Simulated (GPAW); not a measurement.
## HfO₂: molecular dynamics

HfO₂, SMILES [O]=[Hf]=[O], computed with SVWN5/plane waves, RKS, scalar-relativistic datasets (GPAW 26.7.0).

The geometry comes from this level: GFN2-xTB.

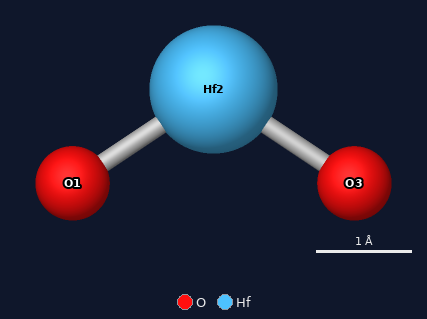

**Figure 1.** The starting structure (ball-and-stick view, seen at a tilt; atoms are numbered from 1 in the order of the input). Sticks mark near contacts. Bond lengths as drawn: Hf–O 1.78 Å.

Input file (calc.py):
```python
import numpy as np
from ase import units
from ase.io import read
from ase.md.nvtberendsen import NVTBerendsen
from ase.md.velocitydistribution import MaxwellBoltzmannDistribution, Stationary, ZeroRotation
from gpaw import GPAW, PW, setup_paths
from gpaw.atom.configurations import parameters
from gpaw.atom.generator import Generator

molecule = read("gs.xyz")
molecule.center(vacuum=4.5)

for symbol in ["Hf", "O"]:
    Generator(symbol, xcname="LDA_X+LDA_C_VWN", scalarrel=True, nofiles=True, txt=None).run(**parameters[symbol])
setup_paths.insert(0, ".")

gpaw_calc = GPAW(mode=PW(450),
                 xc="LDA_X+LDA_C_VWN",
                 occupations={"name": "fermi-dirac", "width": 0.02},
                 maxiter=100,
                 symmetry="off",
                 txt="gs.txt")
molecule.calc = gpaw_calc

rng = np.random.default_rng(770)
MaxwellBoltzmannDistribution(molecule, temperature_K=300, rng=rng)
Stationary(molecule)
ZeroRotation(molecule)
dyn = NVTBerendsen(molecule, timestep=2.0 * units.fs, temperature_K=300, taut=50 * units.fs, trajectory="md.traj", logfile="-")
dyn.run(30)
```

File gs.xyz:
```
3

O      0.694500     1.285540     0.417580
Hf     0.334160    -0.459960     0.337050
O     -1.028660    -0.825580    -0.754630
```

Command:
```bash
python3 calc.py
```

Output:
```
DeprecationWarning: Use thermalize_momenta
Time[ps]      Etot[eV]     Epot[eV]     Ekin[eV]    T[K]
0.0000         -19.6867     -19.7728       0.0861   222.1
0.0020         -19.6856     -19.7907       0.1051   270.9
0.0040         -19.6851     -19.8030       0.1179   304.0
0.0060         -19.6850     -19.8100       0.1250   322.4
0.0080         -19.6850     -19.8140       0.1290   332.7
0.0100         -19.6851     -19.8180       0.1329   342.7
0.0120         -19.6854     -19.8236       0.1382   356.3
0.0140         -19.6859     -19.8296       0.1437   370.6
0.0160         -19.6864     -19.8329       0.1465   377.8
0.0180         -19.6870     -19.8301       0.1431   369.1
0.0200         -19.6874     -19.8194       0.1320   340.5
0.0220         -19.6874     -19.8018       0.1144   295.0
0.0240         -19.6868     -19.7804       0.0936   241.3
0.0260         -19.6858     -19.7593       0.0735   189.6
0.0280         -19.6842     -19.7417       0.0575   148.3
0.0300         -19.6820     -19.7291       0.0471   121.3
0.0320         -19.6795     -19.7211       0.0416   107.2
0.0340         -19.6767     -19.7155       0.0388   100.0
0.0360         -19.6737     -19.7092       0.0355    91.6
0.0380         -19.6704     -19.7001       0.0297    76.5
0.0400         -19.6667     -19.6881       0.0214    55.3
0.0420         -19.6625     -19.6764       0.0138    35.6
0.0440         -19.6593     -19.6704       0.0112    28.8
0.0460         -19.6568     -19.6765       0.0196    50.6
0.0480         -19.6532     -19.6969       0.0437   112.7
0.0500         -19.6508     -19.7268       0.0760   195.9
0.0520         -19.6497     -19.7571       0.1074   277.1
0.0540         -19.6495     -19.7800       0.1305   336.6
0.0560         -19.6499     -19.7923       0.1424   367.2
0.0580         -19.6507     -19.7959       0.1452   374.3
0.0600         -19.6518     -19.7955       0.1437   370.6
```

Trajectory as extended XYZ (Å, eV, eV/Å), 31 frames, from step=0 to step=30:
```
3
Properties=species:S:1:pos:R:3:forces:R:3 step=0 time_fs=0.0 energy=-19.77280 temperature=222.1
O     6.2232    6.6111    5.6722   -0.5037  -0.3342  -0.3155
Hf    5.8628    4.8656    5.5917    0.2285  -0.2857   0.2428
O     4.5000    4.5000    4.5000    0.2751   0.6255   0.0758
3
Properties=species:S:1:pos:R:3:forces:R:3 step=1 time_fs=2.0 energy=-19.79066 temperature=270.9
O     6.2120    6.6037    5.6639   -0.4061   0.0355  -0.2638
Hf    5.8634    4.8651    5.5922    0.3425  -0.5628   0.3728
O     4.5046    4.5136    4.5020    0.0597   0.5336  -0.0982
3
Properties=species:S:1:pos:R:3:forces:R:3 step=2 time_fs=4.0 energy=-19.80301 temperature=304.0
O     6.1998    6.5964    5.6549   -0.2944   0.4225  -0.2123
Hf    5.8641    4.8644    5.5929    0.4581  -0.8482   0.5051
O     4.5094    4.5285    4.5038   -0.1645   0.4240  -0.2768
3
Properties=species:S:1:pos:R:3:forces:R:3 step=3 time_fs=6.0 energy=-19.81002 temperature=322.4
O     6.1869    6.5902    5.6453   -0.1799   0.7716  -0.1627
Hf    5.8648    4.8635    5.5936    0.5525  -1.0940   0.6147
O     4.5137    4.5445    4.5050   -0.3653   0.3061  -0.4335
3
Properties=species:S:1:pos:R:3:forces:R:3 step=4 time_fs=8.0 energy=-19.81405 temperature=332.7
O     6.1735    6.5857    5.6354   -0.0727   1.0274  -0.1170
Hf    5.8657    4.8624    5.5945    0.6027  -1.2491   0.6760
O     4.5172    4.5612    4.5050   -0.5104   0.1856  -0.5428
3
Properties=species:S:1:pos:R:3:forces:R:3 step=5 time_fs=10.0 energy=-19.81804 temperature=342.7
O     6.1601    6.5839    5.6252    0.0210   1.1422  -0.0800
Hf    5.8667    4.8610    5.5956    0.5896  -1.2701   0.6675
O     4.5195    4.5783    4.5037   -0.5752   0.0714  -0.5838
3
Properties=species:S:1:pos:R:3:forces:R:3 step=6 time_fs=12.0 energy=-19.82358 temperature=356.3
O     6.1466    6.5848    5.6149    0.0976   1.0923  -0.0420
Hf    5.8679    4.8594    5.5967    0.5035  -1.1349   0.5785
O     4.5203    4.5956    4.5011   -0.5480  -0.0316  -0.5470
3
Properties=species:S:1:pos:R:3:forces:R:3 step=7 time_fs=14.0 energy=-19.82961 temperature=370.6
O     6.1334    6.5884    5.6044    0.1556   0.8848   0.0032
Hf    5.8691    4.8575    5.5980    0.3460  -0.8484   0.4109
O     4.5197    4.6128    4.4971   -0.4334  -0.1182  -0.4352
3
Properties=species:S:1:pos:R:3:forces:R:3 step=8 time_fs=16.0 energy=-19.83294 temperature=377.8
O     6.1206    6.5941    5.5941    0.1991   0.5578   0.0535
Hf    5.8704    4.8555    5.5994    0.1313  -0.4442   0.1809
O     4.5180    4.6297    4.4921   -0.2515  -0.1881  -0.2651
3
Properties=species:S:1:pos:R:3:forces:R:3 step=9 time_fs=18.0 energy=-19.83013 temperature=369.1
O     6.1083    6.6013    5.5839    0.2339   0.1646   0.1109
Hf    5.8717    4.8534    5.6008   -0.1175   0.0266  -0.0861
O     4.5157    4.6462    4.4865   -0.0322  -0.2517  -0.0614
3
Properties=species:S:1:pos:R:3:forces:R:3 step=10 time_fs=20.0 energy=-19.81942 temperature=340.5
O     6.0964    6.6089    5.5741    0.2635  -0.2353   0.1714
Hf    5.8730    4.8513    5.6022   -0.3728   0.5080  -0.3601
O     4.5133    4.6621    4.4808    0.1910  -0.3127   0.1467
3
Properties=species:S:1:pos:R:3:forces:R:3 step=11 time_fs=22.0 energy=-19.80177 temperature=295.0
O     6.0852    6.6159    5.5647    0.2908  -0.5909   0.2322
Hf    5.8742    4.8493    5.6035   -0.6082   0.9503  -0.6130
O     4.5112    4.6772    4.4756    0.3886  -0.3752   0.3335
3
Properties=species:S:1:pos:R:3:forces:R:3 step=12 time_fs=24.0 energy=-19.78041 temperature=241.3
O     6.0746    6.6215    5.5560    0.3247  -0.8643   0.2909
Hf    5.8752    4.8475    5.6047   -0.8014   1.3155  -0.8213
O     4.5100    4.6914    4.4711    0.5367  -0.4355   0.4777
3
Properties=species:S:1:pos:R:3:forces:R:3 step=13 time_fs=26.0 energy=-19.75932 temperature=189.6
O     6.0648    6.6251    5.5479    0.3665  -1.0355   0.3529
Hf    5.8761    4.8460    5.6057   -0.9364   1.5784  -0.9683
O     4.5101    4.7046    4.4679    0.6196  -0.5069   0.5646
3
Properties=species:S:1:pos:R:3:forces:R:3 step=14 time_fs=28.0 energy=-19.74168 temperature=148.3
O     6.0556    6.6261    5.5406    0.4161  -1.0957   0.4116
Hf    5.8768    4.8449    5.6065   -1.0031   1.7243  -1.0435
O     4.5116    4.7167    4.4660    0.6279  -0.5889   0.5857
3
Properties=species:S:1:pos:R:3:forces:R:3 step=15 time_fs=30.0 energy=-19.72907 temperature=121.3
O     6.0472    6.6244    5.5343    0.4728  -1.0393   0.4632
Hf    5.8773    4.8440    5.6071   -0.9967   1.7457  -1.0419
O     4.5147    4.7276    4.4655    0.5570  -0.6772   0.5368
3
Properties=species:S:1:pos:R:3:forces:R:3 step=16 time_fs=32.0 energy=-19.72107 temperature=107.2
O     6.0398    6.6202    5.5289    0.5310  -0.8669   0.5037
Hf    5.8775    4.8436    5.6075   -0.9178   1.6411  -0.9634
O     4.5192    4.7371    4.4664    0.4112  -0.7615   0.4206
3
Properties=species:S:1:pos:R:3:forces:R:3 step=17 time_fs=34.0 energy=-19.71547 temperature=100.0
O     6.0333    6.6136    5.5246    0.5934  -0.5793   0.5327
Hf    5.8776    4.8434    5.6077   -0.7735   1.4149  -0.8143
O     4.5248    4.7451    4.4684    0.1970  -0.8418   0.2439
3
Properties=species:S:1:pos:R:3:forces:R:3 step=18 time_fs=36.0 energy=-19.70923 temperature=91.6
O     6.0280    6.6054    5.5215    0.6542  -0.1918   0.5478
Hf    5.8775    4.8436    5.6078   -0.5785   1.0830  -0.6089
O     4.5312    4.7513    4.4710   -0.0684  -0.9111   0.0221
3
Properties=species:S:1:pos:R:3:forces:R:3 step=19 time_fs=38.0 energy=-19.70010 temperature=76.5
O     6.0242    6.5964    5.5196    0.7114   0.2634   0.5492
Hf    5.8773    4.8440    5.6077   -0.3561   0.6738  -0.3701
O     4.5376    4.7556    4.4739   -0.3574  -0.9654  -0.2210
3
Properties=species:S:1:pos:R:3:forces:R:3 step=20 time_fs=40.0 energy=-19.68815 temperature=55.3
O     6.0218    6.5875    5.5190    0.7600   0.7360   0.5374
Hf    5.8770    4.8446    5.6075   -0.1369   0.2320  -0.1294
O     4.5435    4.7577    4.4764   -0.6321  -1.0000  -0.4537
3
Properties=species:S:1:pos:R:3:forces:R:3 step=21 time_fs=42.0 energy=-19.67636 temperature=35.6
O     6.0212    6.5797    5.5197    0.7946   1.1745   0.5149
Hf    5.8766    4.8453    5.6073    0.0469  -0.1922   0.0798
O     4.5483    4.7576    4.4781   -0.8561  -1.0120  -0.6449
3
Properties=species:S:1:pos:R:3:forces:R:3 step=22 time_fs=44.0 energy=-19.67043 temperature=28.8
O     6.0225    6.5742    5.5219    0.8085   1.5023   0.4850
Hf    5.8762    4.8461    5.6071    0.1604  -0.5299   0.2188
O     4.5515    4.7548    4.4783   -0.9849  -0.9967  -0.7572
3
Properties=species:S:1:pos:R:3:forces:R:3 step=23 time_fs=46.0 energy=-19.67646 temperature=50.6
O     6.0261    6.5719    5.5255    0.7950   1.6471   0.4496
Hf    5.8758    4.8468    5.6069    0.1758  -0.7119   0.2549
O     4.5525    4.7493    4.4767   -0.9846  -0.9490  -0.7595
3
Properties=species:S:1:pos:R:3:forces:R:3 step=24 time_fs=48.0 energy=-19.69694 temperature=112.7
O     6.0319    6.5736    5.5307    0.7530   1.5561   0.4131
Hf    5.8754    4.8474    5.6068    0.0835  -0.6894   0.1730
O     4.5511    4.7409    4.4730   -0.8401  -0.8713  -0.6396
3
Properties=species:S:1:pos:R:3:forces:R:3 step=25 time_fs=50.0 energy=-19.72680 temperature=195.9
O     6.0399    6.5792    5.5371    0.6820   1.2411   0.3782
Hf    5.8750    4.8479    5.6067   -0.0938  -0.4689  -0.0076
O     4.5476    4.7301    4.4677   -0.5780  -0.7709  -0.4188
3
Properties=species:S:1:pos:R:3:forces:R:3 step=26 time_fs=52.0 energy=-19.75710 temperature=277.1
O     6.0495    6.5878    5.5445    0.5875   0.7672   0.3436
Hf    5.8746    4.8482    5.6066   -0.3163  -0.1066  -0.2463
O     4.5427    4.7174    4.4614   -0.2462  -0.6545  -0.1369
3
Properties=species:S:1:pos:R:3:forces:R:3 step=27 time_fs=54.0 energy=-19.78000 temperature=336.6
O     6.0606    6.5983    5.5528    0.4782   0.2222   0.3092
Hf    5.8741    4.8486    5.6064   -0.5409   0.3189  -0.4963
O     4.5371    4.7030    4.4547    0.1028  -0.5358   0.1605
3
Properties=species:S:1:pos:R:3:forces:R:3 step=28 time_fs=56.0 energy=-19.79228 temperature=367.2
O     6.0728    6.6093    5.5619    0.3655  -0.3095   0.2773
Hf    5.8735    4.8490    5.6062   -0.7300   0.7315  -0.7155
O     4.5318    4.6873    4.4485    0.4211  -0.4305   0.4316
3
Properties=species:S:1:pos:R:3:forces:R:3 step=29 time_fs=58.0 energy=-19.79588 temperature=374.3
O     6.0857    6.6195    5.5716    0.2548  -0.7633   0.2450
Hf    5.8727    4.8496    5.6058   -0.8581   1.0733  -0.8739
O     4.5275    4.6707    4.4433    0.6752  -0.3284   0.6461
3
Properties=species:S:1:pos:R:3:forces:R:3 step=30 time_fs=60.0 energy=-19.79553 temperature=370.6
O     6.0992    6.6279    5.5818    0.1471  -1.1003   0.2026
Hf    5.8717    4.8504    5.6052   -0.9090   1.3087  -0.9524
O     4.5247    4.6533    4.4397    0.8453  -0.2264   0.7871
```

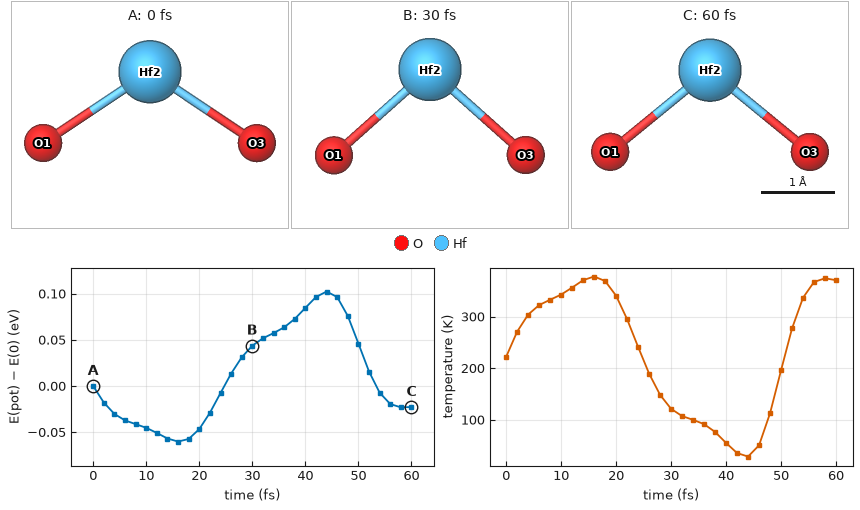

**Figure 2.** Frames of the molecular dynamics (ball-and-stick, seen on its broad side) above the curves, on which the letters mark them. The trajectory kept here has 31 frames over 60 fs. The temperature starts at 222 K, ranges from 29 to 378 K and averages 169 K over the second half. The potential energy ends 0.023 eV below its first value. After an unweighted best fit of the last frame on the first, the root-mean-square displacement is 0.10 Å.

Results in brief:

- outcome: finished
- mean temperature over the second half: 169 K
- trajectory: 31 frames kept, 60 fs
- hardware: 1 thread of Intel Xeon @ 2.50GHz (Skylake/Cascade Lake), 189 GiB of memory available, shared host
- wall time: 9.9 min
- peak memory: 0.36 GiB

Remarks:

Further notes kept with the run: datasets made with stock radii, not tested. So short a trajectory is not equilibrated.
